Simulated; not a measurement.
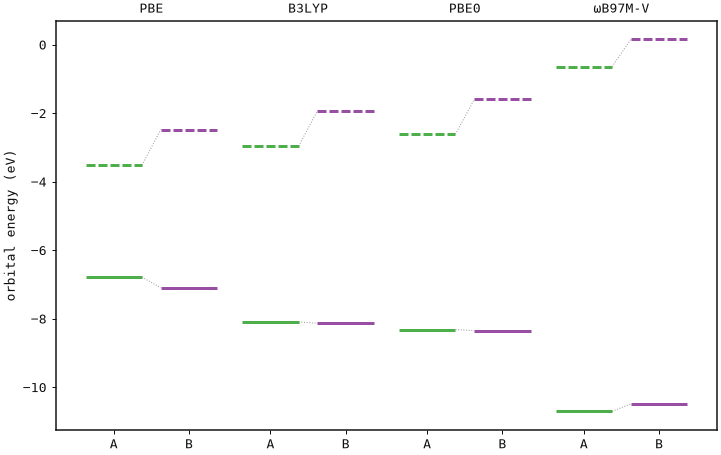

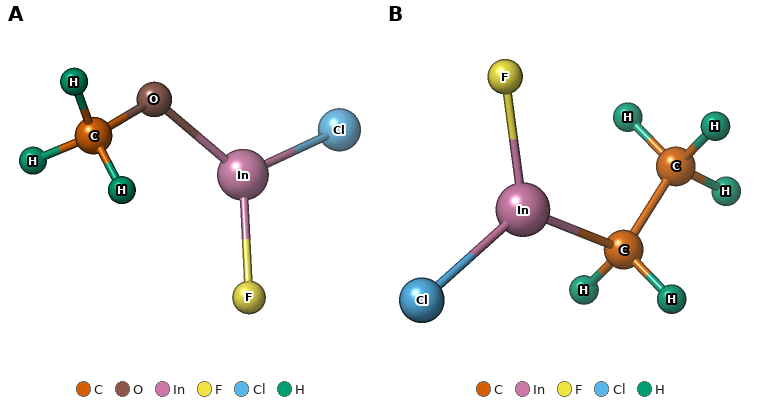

One change: A, CH₃ClFInO (SMILES C[O][In]([F])[Cl]), becomes B, C₂H₅ClFIn (SMILES C[CH2][In]([F])[Cl]). CH₃O (bound through O) on In is replaced by C₂H₅. HOMO (solid) and LUMO (dashed) computed in def2-TZVPP at PBE0-D4/def2-TZVP geometries, both minima by their frequencies, gas phase. Empty levels above zero depend strongly on the basis.

> What does the change do to HOMO and LUMO?

PBE: the HOMO falls by 0.31 eV, the LUMO rises by 1.04 eV, and the separation goes from 3.27 to 4.62 eV. B3LYP: the HOMO falls by 0.04 eV, the LUMO rises by 1.03 eV, and the separation goes from 5.14 to 6.21 eV. PBE0: the HOMO falls by 0.03 eV, the LUMO rises by 1.02 eV, and the separation goes from 5.70 to 6.75 eV. ωB97M-V: the HOMO rises by 0.22 eV, the LUMO rises by 0.80 eV, and the separation goes from 10.06 to 10.64 eV.

> Do the functionals agree on the effect?

Not on every direction; the HOMO shift lies between −0.31 and 0.22 eV and the LUMO shift between 0.80 and 1.04 eV, while the separations themselves differ by up to 6.8 eV between functionals.

Note: core potentials past krypton; spin-orbit coupling is left out, and with In it can shift these values; one conformer of each flexible molecule.
